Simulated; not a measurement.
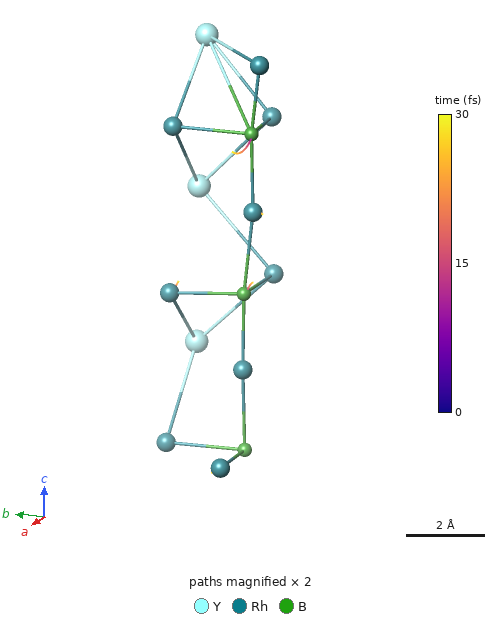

A Born-Oppenheimer molecular dynamics run of a slab of composition YBRh$_{3}$ (15 atoms in the cell), 30 fs long. Lines trace each atom's path, coloured by time; spheres stand at the starting positions. The excursions are magnified 2 times. Seen slightly off an axis in the simulation cell, with the vacuum cut short.

Theory: DFT, PAW plane waves, PBE. Run with plane-wave cutoff 420 eV; k-point mesh 4 × 4 × 1; Fermi-Dirac smearing 0.05 eV; Nosé-Hoover thermostat (NVT); set temperature 600 K; time step 1 fs.

Q: What do the traces tell about the motion?

A: Root-mean-square distances from the starting positions over the second half, with the common drift of all atoms taken out: B 0.22 Å, Rh 0.10 Å, Y 0.06 Å. The run lasts only 30 fs, too short to tell vibration from diffusion. The mean temperature in the second half is 759 K (standard deviation 22 K). The potential energy in the second half lies on average 19.5 meV per atom below the first frame.

Limits of the set-up: the k-point mesh is coarse for a cell with partly filled bands.

Run time: the run behind this (15 atoms in its input) took 6.7 min on 2 threads of Arm Neoverse V2, with a peak memory of 1.3 GiB. Launch command: `dft run input.yaml --threads 2 --pin off --max-ram 2560MiB --backend cpu --events-out ev --progress --plain --runs-dir out`. The host was shared, so the time is rough. The program was a development build.
